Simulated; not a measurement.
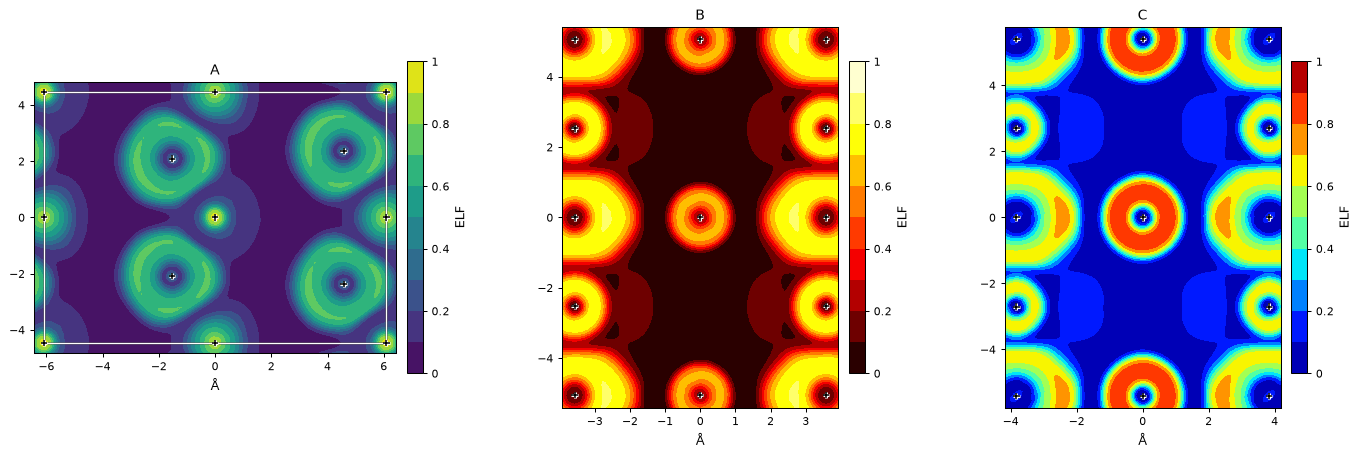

The ELF of 3 systems, each on a plane through atoms (crosses mark nuclei in the plane).

Level of theory: DFT, r2SCAN+rVV10, plane waves, PAW.

System 1: CuAgI2, the (110) plane of the conventional cell. Space group I-42d; a structure from a database of computed crystals, not necessarily the ambient phase; started from the ZnSiP2-122 prototype, which need not be the ambient phase; computed without spin polarisation.

```
Cu Ag I
1.0
     6.31177    0.00000    0.00000
     0.00000    6.31177    0.00000
     0.00000    0.00000   12.18410
Cu Ag I
4 4 8
Direct
  0.00000 0.00000 0.00000
  0.50000 0.50000 0.50000
  0.00000 0.50000 0.25000
  0.50000 0.00000 0.75000
  0.00000 0.00000 0.50000
  0.50000 0.50000 0.00000
  0.50000 0.00000 0.25000
  0.00000 0.50000 0.75000
  0.21899 0.25000 0.12500
  0.71899 0.75000 0.62500
  0.28101 0.25000 0.62500
  0.78101 0.75000 0.12500
  0.75000 0.28101 0.37500
  0.25000 0.78101 0.87500
  0.25000 0.71899 0.37500
  0.75000 0.21899 0.87500
```

System 2: SrTiTe3, the (11̄0) plane of the calculation cell. Space group Pm-3m; a structure from a database of computed crystals, not necessarily the ambient phase; started from the CsInF3-225 prototype, which need not be the ambient phase; computed without spin polarisation.

```
CELL_PARAMETERS angstrom
0.00000 5.41272 5.41272
5.41272 0.00000 5.41272
5.41272 5.41272 0.00000
ATOMIC_POSITIONS crystal
Sr 0.25000 0.25000 0.25000
Sr 0.75000 0.75000 0.75000
Ti 0.50000 0.50000 0.50000
Ti 0.00000 0.00000 0.00000
Te 0.25001 0.25001 0.74999
Te 0.25001 0.74999 0.74999
Te 0.74999 0.74999 0.25001
Te 0.25001 0.74999 0.25001
Te 0.74999 0.25001 0.74999
Te 0.74999 0.25001 0.25001
```

System 3: NaNbSe3, the (101̄) plane of the calculation cell. Space group Pm-3m; a structure from a database of computed crystals, not necessarily the ambient phase; started from the CsInF3-225 prototype, which need not be the ambient phase.

```cif
data_structure
_symmetry_space_group_name_H-M 'P 1'
_symmetry_Int_Tables_number 1
_cell_length_a 7.1533
_cell_length_b 7.1533
_cell_length_c 7.1533
_cell_angle_alpha 60.000
_cell_angle_beta 60.000
_cell_angle_gamma 60.000
_cell_volume 258.83
loop_
_atom_site_label
_atom_site_type_symbol
_atom_site_fract_x
_atom_site_fract_y
_atom_site_fract_z
_atom_site_occupancy
Na1 Na 0.25000 0.25000 0.25000 1
Na2 Na 0.75000 0.75000 0.75000 1
Nb1 Nb 0.50000 0.50000 0.50000 1
Nb2 Nb 0.00000 0.00000 0.00000 1
Se1 Se 0.24999 0.24999 0.75001 1
Se2 Se 0.24999 0.75001 0.75001 1
Se3 Se 0.75001 0.75001 0.24999 1
Se4 Se 0.24999 0.75001 0.24999 1
Se5 Se 0.75001 0.24999 0.75001 1
Se6 Se 0.75001 0.24999 0.24999 1
```

> Match each panel to its system.

Panel A is system 1, CuAgI2: the plane holds Cu, Ag and I. Cu–I (2.59 Å): the ELF is about 0.55 at the midpoint. Panel B is system 3, NaNbSe3: the plane holds Na, Nb and Se. Nb–Se (2.53 Å): the ELF is about 0.40 at the midpoint. Panel C is system 2, SrTiTe3: the plane holds Sr, Ti and Te. Ti–Te (2.71 Å): the ELF is about 0.60 at the midpoint.

Wall-clock times: r2SCAN+rVV10 relaxation (10 atoms), 45 s; r2SCAN+rVV10 single point (2 runs, 8 to 10 atoms), 34 to 61 s each. They ran on 4 threads of Arm Neoverse V1. Launch command: `dft run input.yaml --threads 4 --pin off --max-ram 4608MiB --backend cpu --events-out ev --progress --plain --runs-dir out`. This isn't a like-for-like benchmark. The hosts were shared, and the program was a development build.
